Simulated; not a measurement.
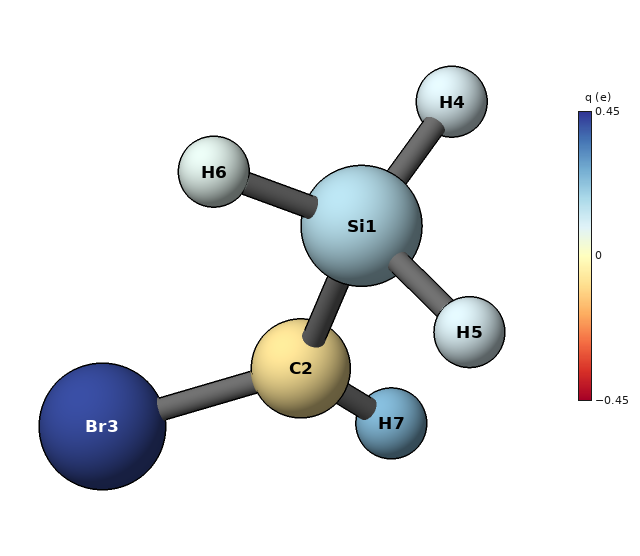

Atoms are coloured by their Mulliken charges. State: charge +1, singlet. Computed geometry: PBE0-D4/def2-TZVP optimisation. No frequency run is at hand to confirm it as a minimum. Properties computed with RKS PBE0-D4/def2-TZVP.

Which atom carries the highest charge (most positive or least negative)?

Br3 (0.41 e).

And the lowest?

C2 (−0.08 e).

Give the Mulliken charges atom by atom.

| atom | value (e) |
| --- | --- |
| Si1 | 0.16 |
| C2 | −0.08 |
| Br3 | 0.41 |
| H4 | 0.09 |
| H5 | 0.09 |
| H6 | 0.07 |
| H7 | 0.24 |

Mulliken values depend strongly on the basis set and can even reverse the polarity of a bond.

The PBE0-D4/def2-TZVP run behind this (7 atoms in its input) took 21 s of wall time on 2 threads of Arm Neoverse V2. The host was shared, so the time is rough. The program was a development build.
